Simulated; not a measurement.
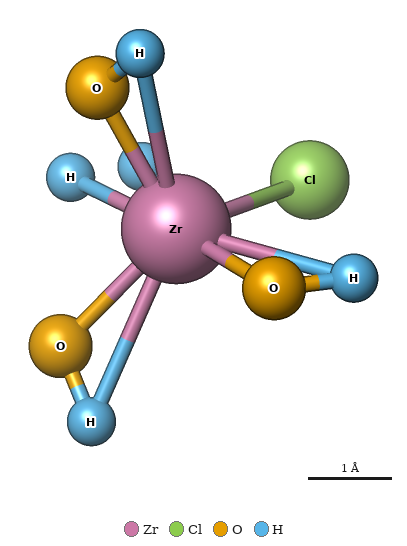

Figure 1. The starting structure (ball-and-stick view, seen at an oblique angle). Sticks mark near contacts. Bond lengths as drawn: Cl–Zr 2.87 Å, H–O 1.01 Å, H–Zr 2.15 to 2.59 Å and O–Zr 2.07 Å.

# Run report: ZrH$_{5}$ClO$_{3}$, geometry relaxation (part 1 of 2)

System: ZrH$_{5}$ClO$_{3}$.
Method: RKS PBE-D4/def2-SVP.

The input holds or restrains some coordinates. It belongs to a series of runs on one base structure; here: pulled along the bonds that form and break, towards end B.

## Output
```
The last accepted step is kept in [file] (removed where the run ends without a failure and the disk answers)
Engine: dft, aarch64-unknown-linux-gnu
Functional definition: PBE
  parameter kappa = 0.804
  parameter beta = 0.06672455060314922
  exchange = pbe_x(kappa = kappa, mu = beta*pi^2/3)
  correlation = pbe_c(beta = beta)
1192 factors; their error is unknown
mean field evaluation 1: about -19990.9279 eV, gradient 1.0e2 eV
mean field evaluation 2: about -19583.5860 eV, gradient 3.6e2 eV
mean field evaluation 4: about -20006.7551 eV, gradient 3.7e1 eV
mean field evaluation 8: about -20009.9204 eV, gradient 8.0e-1 eV
mean field evaluation 16: about -20009.8830 eV, gradient 1.1e-3 eV
mean field -20009.88303009 eV, -735.3496381700 hartree, gradient 1.5e-5 eV, S^2 0.000000; 0 other end points of the search recorded, 0 dependent functions left out
the calculation of the forces begins
reference -20009.88311916 eV, -735.3496414433 hartree; 29, 29 occupied and 87, 87 virtual orbitals, 1192 factors
relax step   1: F+E_penalty+E_count = -20010.10114966 eV  Δ(F+E_penalty+E_count) = +0.000e0 eV  max|allowed force component| = 3.316e0 eV/Å  E_restraint = 28.08807402 eV  max|allowed force component, restraints' pulls added| = 3.020e1 eV/Å  Δτ_max = 0.0000 Å  (31 SCF iters, accepted)
  distance Zr 0 - H 8 = 2.1500 Å
  distance H 9 - Cl 1 = 2.0525 Å
  distance Zr 0 - Cl 1 = 2.8700 Å
  distance H 9 - H 8 = 1.0892 Å
these checks for a lower state are left out or cut short: starts, cluster_reference, orbital_swaps, neighbouring_geometries, increment
1192 factors; their error is unknown
mean field -20009.06516182 eV, -735.3195820654 hartree, gradient 2.0e-5 eV, S^2 0.000000; 0 other end points of the search recorded, 0 dependent functions left out
[... from here on the field's lines of each further geometry are left out, up to the last ...]
relax step   2: F+E_penalty+E_count = -20009.27727741 eV  Δ(F+E_penalty+E_count) = +8.239e-1 eV  max|allowed force component| = 2.770e0 eV/Å  E_restraint = 13.93006027 eV  max|allowed force component, restraints' pulls added| = 2.028e1 eV/Å  Δτ_max = 0.1949 Å  (39 SCF iters, accepted)
relax step   3: F+E_penalty+E_count = -20008.85172050 eV  Δ(F+E_penalty+E_count) = +4.256e-1 eV  max|allowed force component| = 2.074e0 eV/Å  E_restraint = 4.95010078 eV  max|allowed force component, restraints' pulls added| = 1.112e1 eV/Å  Δτ_max = 0.1949 Å  (37 SCF iters, accepted)
relax step   4: F+E_penalty+E_count = -20008.96077546 eV  Δ(F+E_penalty+E_count) = -1.091e-1 eV  max|allowed force component| = 1.656e0 eV/Å  E_restraint = 0.63030839 eV  max|allowed force component, restraints' pulls added| = 3.418e0 eV/Å  Δτ_max = 0.1946 Å  (37 SCF iters, accepted)
relax step   5: F+E_penalty+E_count = -20009.63604860 eV  Δ(F+E_penalty+E_count) = -6.753e-1 eV  max|allowed force component| = 1.312e0 eV/Å  E_restraint = 0.02977988 eV  max|allowed force component, restraints' pulls added| = 9.417e-1 eV/Å  Δτ_max = 0.1975 Å  (34 SCF iters, accepted)
relax step   6: F+E_penalty+E_count = -20010.08635744 eV  Δ(F+E_penalty+E_count) = -4.503e-1 eV  max|allowed force component| = 1.094e0 eV/Å  E_restraint = 0.02479442 eV  max|allowed force component, restraints' pulls added| = 6.396e-1 eV/Å  Δτ_max = 0.1967 Å  (36 SCF iters, accepted)
relax step   7: F+E_penalty+E_count = -20010.40790598 eV  Δ(F+E_penalty+E_count) = -3.215e-1 eV  max|allowed force component| = 7.292e-1 eV/Å  E_restraint = 0.01307837 eV  max|allowed force component, restraints' pulls added| = 5.335e-1 eV/Å  Δτ_max = 0.1945 Å  (35 SCF iters, accepted)
relax step   8: F+E_penalty+E_count = -20010.59050139 eV  Δ(F+E_penalty+E_count) = -1.826e-1 eV  max|allowed force component| = 7.005e-1 eV/Å  E_restraint = 0.01455697 eV  max|allowed force component, restraints' pulls added| = 5.366e-1 eV/Å  Δτ_max = 0.2000 Å  (36 SCF iters, accepted)
relax step   9: F+E_penalty+E_count = -20010.68632898 eV  Δ(F+E_penalty+E_count) = -9.583e-2 eV  max|allowed force component| = 6.818e-1 eV/Å  E_restraint = 0.01590806 eV  max|allowed force component, restraints' pulls added| = 2.288e-1 eV/Å  Δτ_max = 0.1475 Å  (29 SCF iters, accepted)
relax step  10: F+E_penalty+E_count = -20010.74251446 eV  Δ(F+E_penalty+E_count) = -5.619e-2 eV  max|allowed force component| = 6.915e-1 eV/Å  E_restraint = 0.01572758 eV  max|allowed force component, restraints' pulls added| = 1.489e-1 eV/Å  Δτ_max = 0.1481 Å  (28 SCF iters, accepted)
relax step  11: F+E_penalty+E_count = -20010.75155622 eV  Δ(F+E_penalty+E_count) = -9.042e-3 eV  max|allowed force component| = 1.071e0 eV/Å  E_restraint = 0.01445682 eV  max|allowed force component, restraints' pulls added| = 1.071e0 eV/Å  Δτ_max = 0.1969 Å  (35 SCF iters, accepted)
relax step  12: F+E_penalty+E_count = -20010.80907191 eV  Δ(F+E_penalty+E_count) = -5.752e-2 eV  max|allowed force component| = 6.052e-1 eV/Å  E_restraint = 0.01621302 eV  max|allowed force component, restraints' pulls added| = 1.653e-1 eV/Å  Δτ_max = 0.1999 Å  (34 SCF iters, accepted)
relax step  13: F+E_penalty+E_count = -20010.82419372 eV  Δ(F+E_penalty+E_count) = -1.512e-2 eV  max|allowed force component| = 6.146e-1 eV/Å  E_restraint = 0.01591942 eV  max|allowed force component, restraints' pulls added| = 4.632e-2 eV/Å  Δτ_max = 0.1311 Å  (28 SCF iters, accepted)
relax step  14: F+E_penalty+E_count = -20010.82716566 eV  Δ(F+E_penalty+E_count) = -2.972e-3 eV  max|allowed force component| = 8.689e-1 eV/Å  E_restraint = 0.01025244 eV  max|allowed force component, restraints' pulls added| = 7.837e-1 eV/Å  Δτ_max = 0.1967 Å  (30 SCF iters, accepted)
relax step  15: F+E_penalty+E_count = -20010.85800104 eV  Δ(F+E_penalty+E_count) = -3.084e-2 eV  max|allowed force component| = 7.428e-1 eV/Å  E_restraint = 0.01168737 eV  max|allowed force component, restraints' pulls added| = 6.131e-1 eV/Å  Δτ_max = 0.1909 Å  (29 SCF iters, accepted)
relax step  16: F+E_penalty+E_count = -20010.88126254 eV  Δ(F+E_penalty+E_count) = -2.326e-2 eV  max|allowed force component| = 7.330e-1 eV/Å  E_restraint = 0.01022176 eV  max|allowed force component, restraints' pulls added| = 5.296e-1 eV/Å  Δτ_max = 0.1912 Å  (30 SCF iters, accepted)
relax step  17: F+E_penalty+E_count = -20010.92216409 eV  Δ(F+E_penalty+E_count) = -4.090e-2 eV  max|allowed force component| = 6.084e-1 eV/Å  E_restraint = 0.01087310 eV  max|allowed force component, restraints' pulls added| = 1.041e-1 eV/Å  Δτ_max = 0.1999 Å  (29 SCF iters, accepted)
relax step  18: F+E_penalty+E_count = -20010.91609931 eV  Δ(F+E_penalty+E_count) = +6.065e-3 eV  max|allowed force component| = 9.066e-1 eV/Å  E_restraint = 0.00539190 eV  max|allowed force component, restraints' pulls added| = 9.028e-1 eV/Å  Δτ_max = 0.1982 Å  (29 SCF iters, rejected (line search))
relax step  19: F+E_penalty+E_count = -20010.93136023 eV  Δ(F+E_penalty+E_count) = -9.196e-3 eV  max|allowed force component| = 6.445e-1 eV/Å  E_restraint = 0.01562874 eV  max|allowed force component, restraints' pulls added| = 4.090e-1 eV/Å  Δτ_max = 0.0970 Å  (29 SCF iters, accepted)
relax step  20: F+E_penalty+E_count = -20010.93772837 eV  Δ(F+E_penalty+E_count) = -6.368e-3 eV  max|allowed force component| = 6.366e-1 eV/Å  E_restraint = 0.01090467 eV  max|allowed force component, restraints' pulls added| = 2.026e-1 eV/Å  Δτ_max = 0.0996 Å  (29 SCF iters, accepted)
relax step  21: F+E_penalty+E_count = -20010.93812824 eV  Δ(F+E_penalty+E_count) = -3.999e-4 eV  max|allowed force component| = 6.013e-1 eV/Å  E_restraint = 0.01515452 eV  max|allowed force component, restraints' pulls added| = 4.740e-1 eV/Å  Δτ_max = 0.1463 Å  (29 SCF iters, rejected (line search))
the calculation of the forces begins
reference -20010.73431454 eV, -735.3809222965 hartree; 29, 29 occupied and 87, 87 virtual orbitals, 1192 factors
relax step  22: F+E_penalty+E_count = -20010.94150659 eV  Δ(F+E_penalty+E_count) = -3.778e-3 eV  max|allowed force component| = 6.107e-1 eV/Å  E_restraint = 0.01070186 eV  max|allowed force component, restraints' pulls added| = 7.437e-2 eV/Å  Δτ_max = 0.0730 Å  (29 SCF iters, accepted)
  distance Zr 0 - H 8 = 1.8623 Å
  distance H 9 - Cl 1 = 1.3485 Å
  distance Zr 0 - Cl 1 = 3.7182 Å
  distance H 9 - H 8 = 1.8502 Å
1192 factors; their error is unknown
mean field evaluation 192: about -20010.7342 eV, gradient 4.8e-2 eV
```

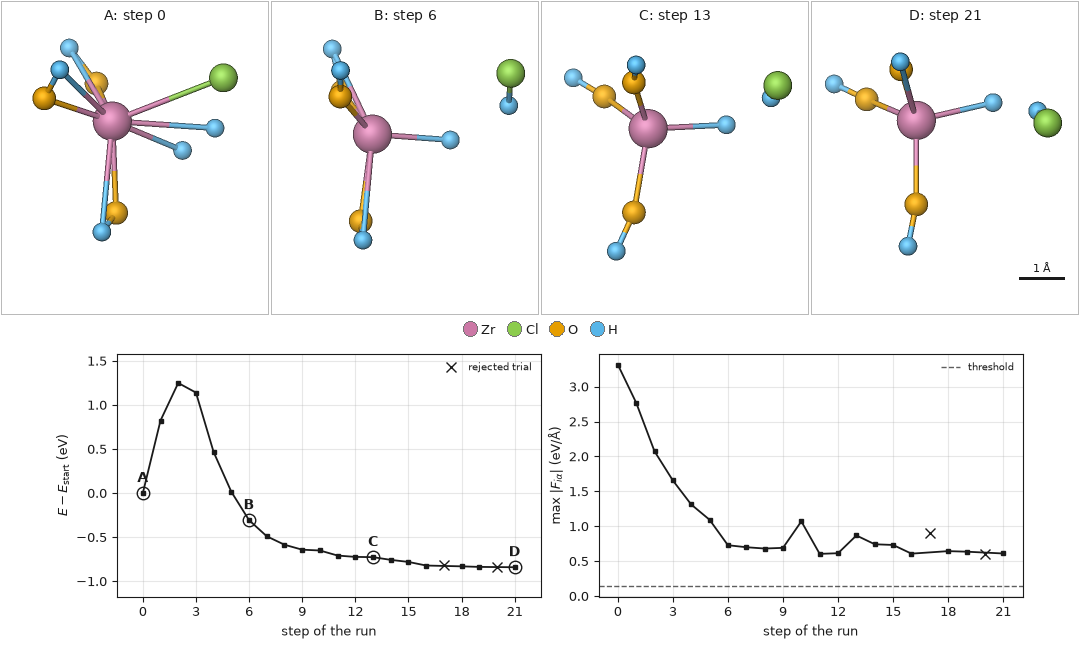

Figure 2. Frames of the restrained relaxation (ball-and-stick view, seen at a tilt) above the curves, on which the letters mark them (the first geometry is step 0 here and step 1 in the log).

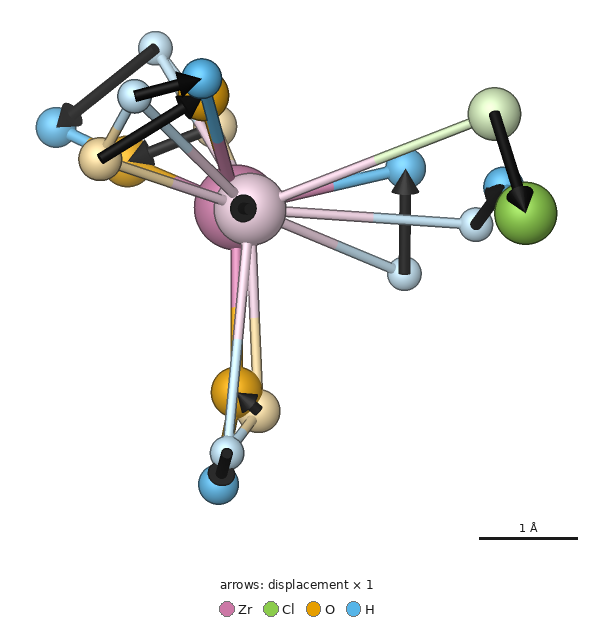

Figure 3. Start (faint) and end (solid) with the displacements as black arrows, at true length (ball-and-stick view, seen at a tilt). The two geometries are laid on each other by the best rigid fit. The energy falls by 0.840 eV in 21 geometry steps. The largest force component goes from 3.3 to 0.61 eV/Å. The line search rejected the trial steps at points 17, 20 (counted from 0) and went back. The atom that moves furthest after the best rigid fit is H6 (1.50 Å). Largest moves by element: H 1.50 Å, Cl 1.30 Å, O 1.26 Å, Zr 0.49 Å. Among the contacts that change: Zr1–Cl2 2.870 → 3.718 Å, Cl2–H10 2.053 → 1.348 Å, Zr1–H10 2.407 → 2.896 Å, Zr1–H4 2.589 → 2.878 Å. New bonds form: Cl2–H10 (2.05 → 1.35 Å). Bonds break: Zr1–Cl2 (2.87 → 3.72 Å). Among the angles that change: O7–Zr1–H9 176.5° → 106.4°, Zr1–O3–H4 109.5° → 168.6°, H8–Zr1–H9 159.8° → 106.9°. (Atoms are counted from 1 in the order of the input.)

```
mean field -20010.73422980 eV, -735.3809191824 hartree, gradient 1.8e-5 eV, S^2 0.000000; 1 other end points of the search recorded, 0 dependent functions left out
the calculation of the forces begins
reference -20010.73431454 eV, -735.3809222965 hartree; 29, 29 occupied and 87, 87 virtual orbitals, 1192 factors
Total energy: -20010.94159133 eV, -735.3885395780 hartree
Atom 0 at    -0.074417     0.392023    -0.287306 Å, force    -0.057409    -0.264534    -0.257793 eV/Å
Atom 1 at     1.091441    -0.644141     3.087938 Å, force    -0.164622     0.610727    -0.337400 eV/Å
Atom 2 at     1.671644    -0.232027    -0.798968 Å, force     0.012999    -0.003895    -0.012009 eV/Å
Atom 3 at     2.471510    -0.561073    -1.231512 Å, force    -0.014245     0.005939     0.020069 eV/Å
Atom 4 at    -0.931101     1.441626    -1.657657 Å, force    -0.007210     0.002640    -0.015158 eV/Å
Atom 5 at    -1.526607     1.722494    -2.366103 Å, force     0.010267    -0.002477     0.008077 eV/Å
Atom 6 at    -1.265732    -0.958601     0.406582 Å, force     0.004507    -0.006885     0.008763 eV/Å
Atom 7 at    -1.429625    -1.818151     0.822420 Å, force    -0.011797     0.008945    -0.014847 eV/Å
Atom 8 at     0.206402     1.606635     1.096194 Å, force     0.126155     0.105623     0.475387 eV/Å
Atom 9 at     0.757984     0.514617     2.484212 Å, force     0.101355    -0.456083     0.124912 eV/Å
Dipole moment:    -0.101988    -0.246423    -0.664225 e Å
```

Time and hardware: the PBE-D4/def2-SVP relaxation behind this (10 atoms in its input) took 35 s of wall time on 4 threads of Arm Neoverse V1, with a peak memory of 0.17 GiB. Command: `dft run input.yaml --threads 4 --pin off --max-ram 5120MiB --backend cpu --events-out ev --progress --plain --runs-dir out`. The host was shared, so the time is rough. The program was a development build.
